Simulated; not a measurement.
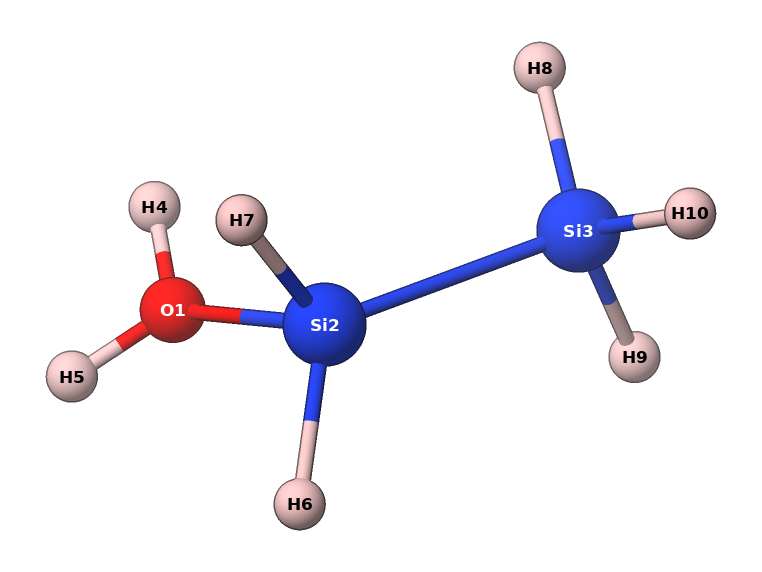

Atoms carry their numbers in the input. The species has charge +1 and is a spin singlet. The geometry was computed by an optimisation with PBE0-D4/def2-TZVP. No frequency run is at hand to confirm it as a minimum.

Which atoms are bonded, and how long are the bonds?

```json
{"bond": "O1–Si2", "length (Å)": "1.860"}
{"bond": "O1–H4", "length (Å)": "0.969"}
{"bond": "O1–H5", "length (Å)": "0.969"}
{"bond": "Si2–Si3", "length (Å)": "2.349"}
{"bond": "Si2–H6", "length (Å)": "1.477"}
{"bond": "Si2–H7", "length (Å)": "1.478"}
{"bond": "Si3–H8", "length (Å)": "1.483"}
{"bond": "Si3–H9", "length (Å)": "1.479"}
{"bond": "Si3–H10", "length (Å)": "1.480"}
```

Timing: the PBE0-D4/def2-TZVP run behind this (10 atoms in its input) took 95 s of wall time on 2 threads of Arm Neoverse V1. The host was shared, so the time is rough. The program was a development build.
